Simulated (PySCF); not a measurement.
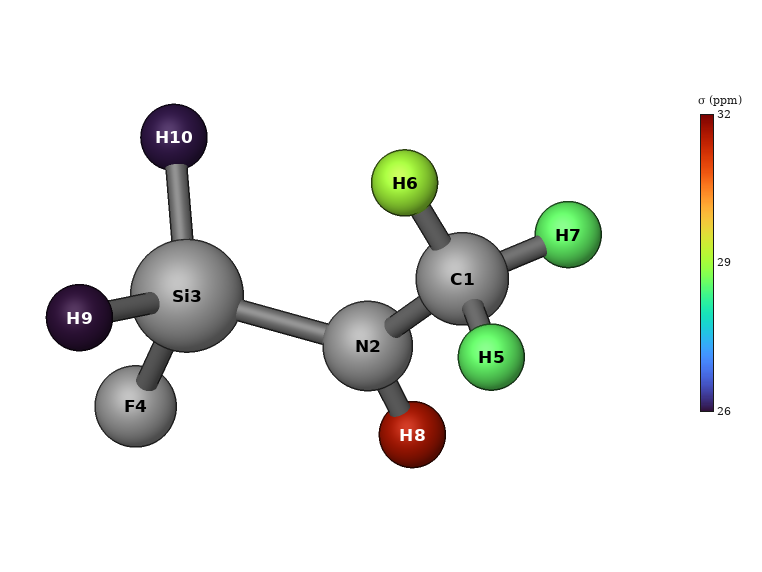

Atoms are coloured by their isotropic NMR shieldings (H only, the others grey). Computed geometry: PBE0-D3(BJ)/def2-SVP optimisation. No frequency run is at hand to confirm it as a minimum. Method: GIAO PBE0/pcSseg-1 NMR shielding, non-relativistic, gas phase (PySCF 2.14.0).

List the isotropic NMR shieldings of the H atoms.

```tsv
atom	σ (ppm)
H5	28.59
H6	29.04
H7	28.58
H8	31.61
H9	26.02
H10	26.05
```

Run time: the PBE0/pcSseg-1 NMR shielding run behind this (10 atoms in its input) took 5.8 s of wall time on one thread (processor not recorded).
